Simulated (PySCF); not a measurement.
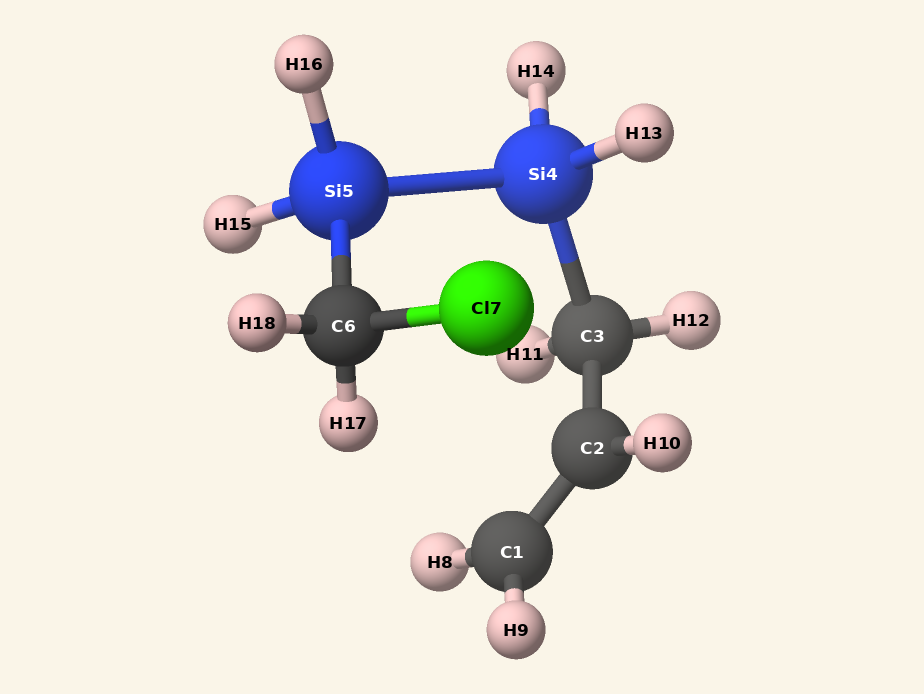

The computed structure is the end point of a PBE0-D3(BJ)/def2-SVP optimisation. No frequency run is at hand to confirm it as a minimum. Electric field gradients from the ground-state density, PBE0/pcSseg-1 in cyclohexane (IEF-PCM) (PySCF 2.14.0), non-relativistic apart from any core potentials.

Give the largest field-gradient component, the quadrupole coupling constant and the asymmetry for 35Cl at Cl7 (Q = −81.7 mb), 2H at H8 (Q = 2.86 mb), 2H at H9 (Q = 2.86 mb).

```tsv
atom	V_zz (a.u.)	e²qQ/h (MHz)	η
Cl7	3.973	−76.3	0.00
H8	0.304	0.204	0.06
H9	0.308	0.207	0.06
```

Timing: the PBE0/pcSseg-1 NMR shielding run behind this (18 atoms in its input) took 34 s (wall time) on one thread (processor not recorded).
